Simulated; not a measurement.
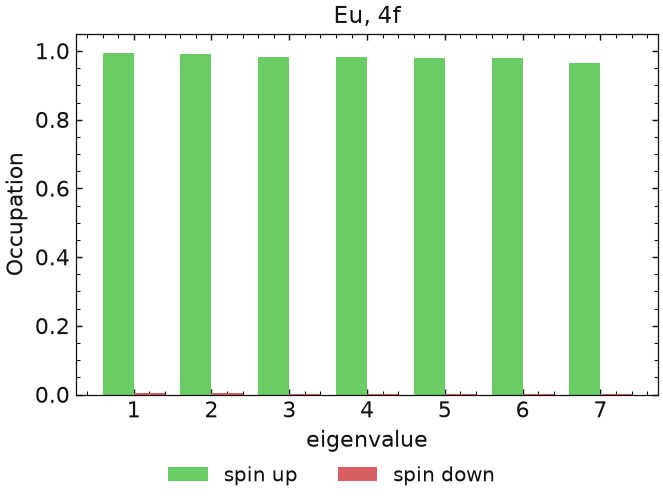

Eigenvalues of the local occupation matrix of the f shell (Löwdin-orthogonalised atomic projectors).

Structure: EuSbAu, space group P6_3/mmc (No. 194), 6 atoms in the cell.

Level of theory: DFT PBE, scalar-relativistic, plane waves, PAW, spin-polarised, 6×6×2 k mesh, 420 eV cutoff, Gaussian smearing of 0.1 eV.

How many states of the shell are filled, counting eigenvalues over 0.6?

Answer. Counting eigenvalues over 0.6 as filled, Eu has 7 filled f states (f⁷), 7 up and 0 down; the eigenvalues sum to 6.9.

The run may have settled in a state above the lowest, so this need not be the ground state. The k mesh is coarse for this system. The cell is at 15 GPa in this functional. Spin-orbit coupling is left out, which matters for Au and Eu. Open shells can settle in several states, and this one need not be the lowest.

The PBE single point behind this (6 atoms in its input) took 6.3 s of wall time on 8 threads of Arm Neoverse V1, with a peak memory of 0.97 GiB. The host was shared, so the time is rough. The program was a development build.
